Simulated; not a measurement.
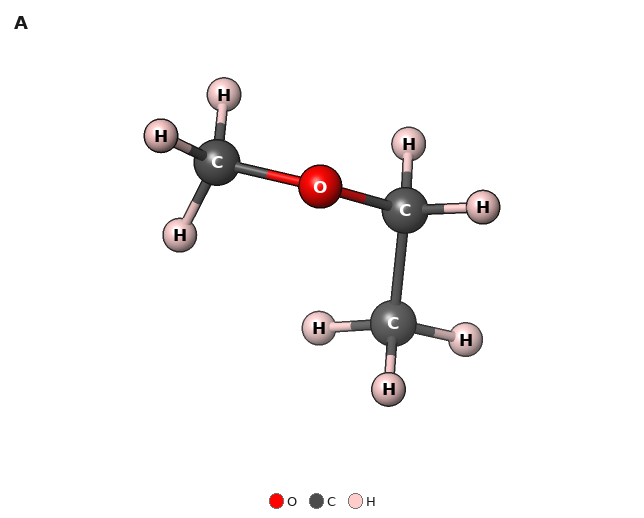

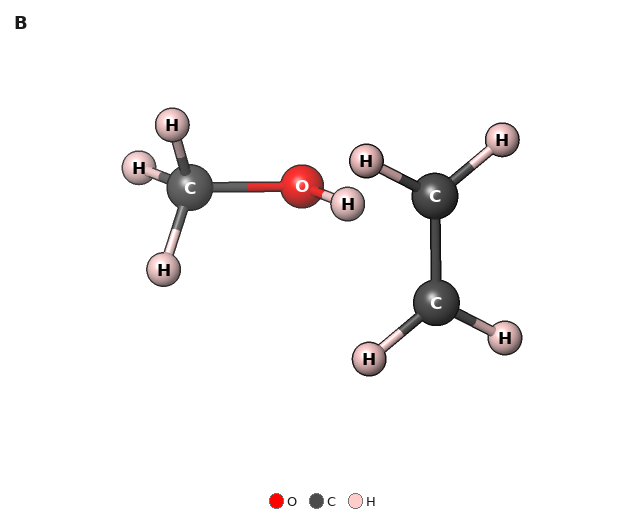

2 stationary structures of one formula. Geometries: PBE0-D4/def2-TZVP. Electronic energies: direct RPA on PBE orbitals (frozen core)/def2-TZVPP, without zero-point energy. Each is one conformer, not always the lowest.

> Which is lowest in energy, and by how much?

A is lowest (a minimum); B lies 15.2 kcal/mol above it (a minimum).

Run times: of two timed runs behind this (inputs of 12 atoms), the shorter needed 5.5 s of wall time and the longer 6 s, on 4 threads (processor not recorded). The program was a development build.
